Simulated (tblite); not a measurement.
# Frequency calculation of B3N2H7

- system: B3N2H7, SMILES BN(B)BN
- method: GFN2-xTB harmonic vibrations, gas phase (tblite 0.8.0)

It belongs to a series of runs on one base structure; here: H on B replaced by NH2.

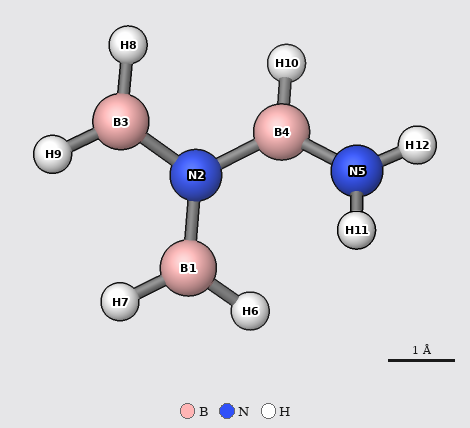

The structure as given in the input (ball-and-stick view, seen on its broad side; atoms are numbered from 1 in the order of the input). Bond lengths as drawn: B–H 1.17 Å, B–N 1.38 to 1.47 Å and H–N 1.00 to 1.01 Å.

### The input
```
{"job": {"kind": "ir", "xc": "GFN2-xTB", "basis": "xTB"}, "charge": 0, "multiplicity": 1}
B     -1.009522    -1.096621     0.490539
N     -0.484723     0.111004    -0.037089
B     -1.335336     1.205093    -0.351341
B      0.957041     0.256167    -0.290920
N      1.877186    -0.324014     0.562141
H     -0.301999    -2.014354     0.682061
H     -2.155634    -1.190664     0.710834
H     -0.886757     2.165312    -0.852116
H     -2.475595     1.147095    -0.093388
H      1.338181     0.884243    -1.202720
H      1.605344    -0.878530     1.357147
H      2.873012    -0.265416     0.440120
```

The first line tells a small driver script what to run in tblite; the rest is the geometry in Å.

Launch command:
```bash
OMP_NUM_THREADS=1 python <driver script> task.json out
```

### What the program printed
```
mode    cm-1     km/mol
  1      82.1      3.77
  2     239.3      1.63
  3     267.9      1.08
  4     297.8      0.97
  5     320.1      0.78
  6     399.0      1.01
  7     476.5      0.87
  8     562.2     47.80
  9     617.7    167.91
 10     767.2      5.74
 11     810.8     40.33
 12     861.8    305.87
 13     865.8     39.15
 14     892.1      3.78
 15     931.3     26.38
 16     938.0      4.56
 17    1080.1     30.77
 18    1171.8     40.50
 19    1179.0     25.55
 20    1280.3    152.92
 21    1330.1    342.66
 22    1364.6    379.23
 23    1529.6    157.61
 24    2592.9    196.24
 25    2614.1     59.14
 26    2627.0    147.54
 27    2633.9     70.85
 28    2645.6    330.80
 29    3485.2      1.20
 30    3533.5      0.38
```

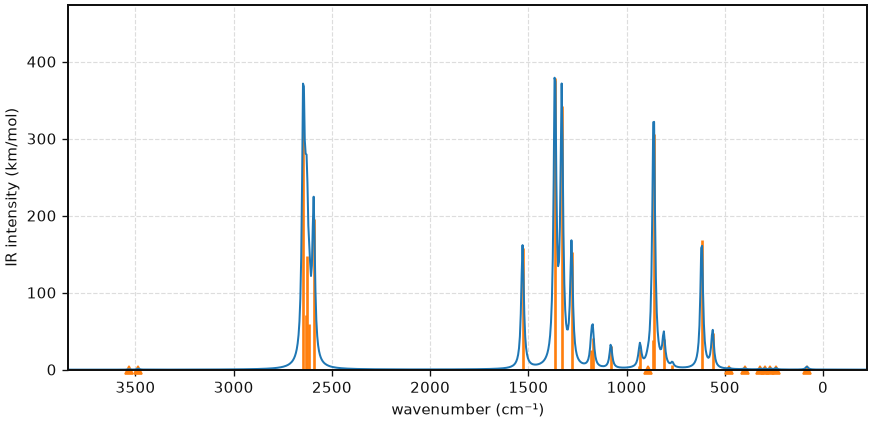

Harmonic infrared spectrum, unscaled: sticks (degenerate modes added up, dark ones marked on the axis) with a Lorentzian envelope of 16 cm⁻¹ full width, scaled to the tallest stick. 30 modes from 82 to 3534 cm⁻¹, none imaginary. The strongest line is at 1365 cm⁻¹ (379 km/mol).

### Results in brief

- outcome: converged
- total energy: −359.5638 eV
- zero-point energy: 54.8910 kcal/mol
- hardware: 1 CPU thread, shared host
- peak memory: 0.18 GiB

The GFN2-xTB harmonic vibrations run behind this (12 atoms in its input) took 0.49 s of wall time on one thread of Intel Xeon at 2.5 GHz. The machine was shared with other jobs.
